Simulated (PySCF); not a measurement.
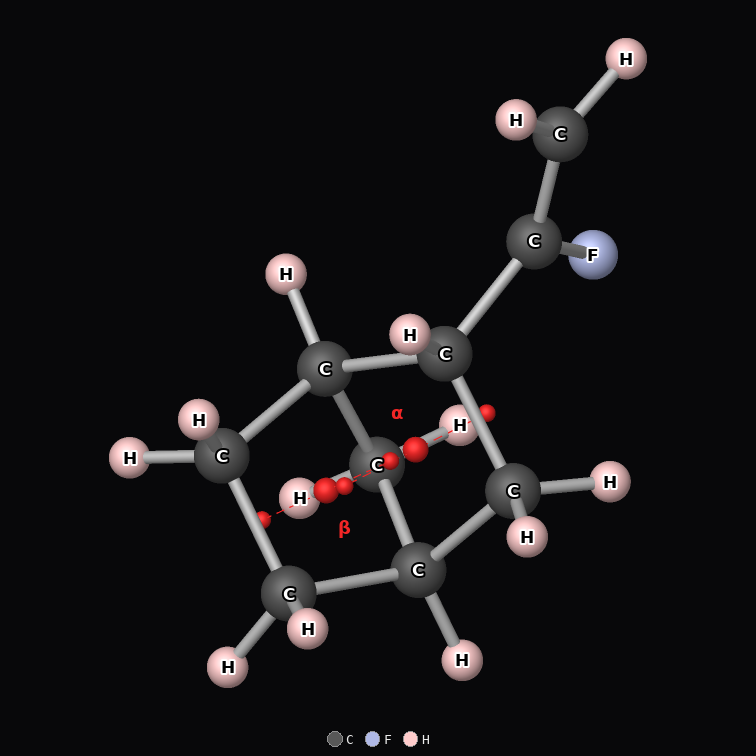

The small points mark where nucleus-independent chemical shifts (NICS) were computed: at the centre of each lettered ring and 1 Å above and below it. The computed structure is the end point of a GFN2-xTB optimisation. No frequency run is at hand to confirm it as a minimum. Method: GIAO PBE0/pcSseg-1 NMR shielding, non-relativistic, gas phase (PySCF 2.14.0).

Give NICS(0), NICS(1) and the out-of-plane component NICS(1)zz for each ring (means of the two sides).

```tsv
ring	members	NICS(0)	NICS(1)	NICS(1)zz
α	C5	−9.2	−6.8	−9.4
β	C5	−9.0	−7.0	−9.0
```

Values in ppm.

Cost: the PBE0/pcSseg-1 NMR shielding run behind this (23 atoms in its input) took 65 s of wall time on one thread of Arm Neoverse V1, with a peak memory of 1.1 GiB. The host was shared, so the time is rough.
